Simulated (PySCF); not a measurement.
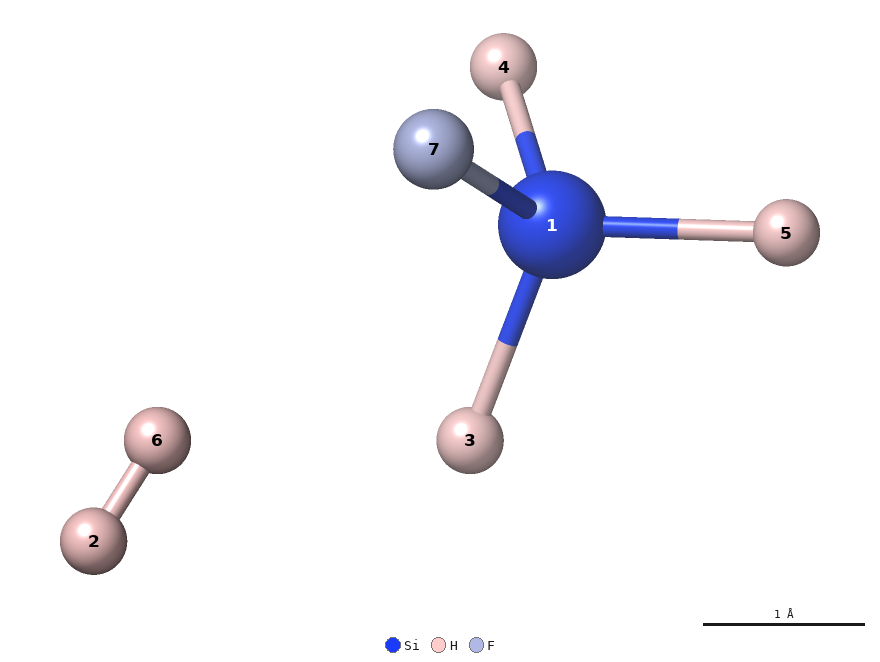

The computed structure is the end point of a PBE0-D4/def2-TZVP optimisation. No frequency run is at hand to confirm it as a minimum.

How are the neighbours of atom 1 arranged?

Si1 has 4 neighbours (H3 at 1.48, H4 at 1.48, H5 at 1.48, F7 at 1.60 Å); the arrangement is tetrahedral.

Time and hardware: the PBE0-D4/def2-TZVP run behind this (7 atoms in its input) needed 2.8 min of wall time on 4 threads of Arm Neoverse N1. The host was shared with other jobs.
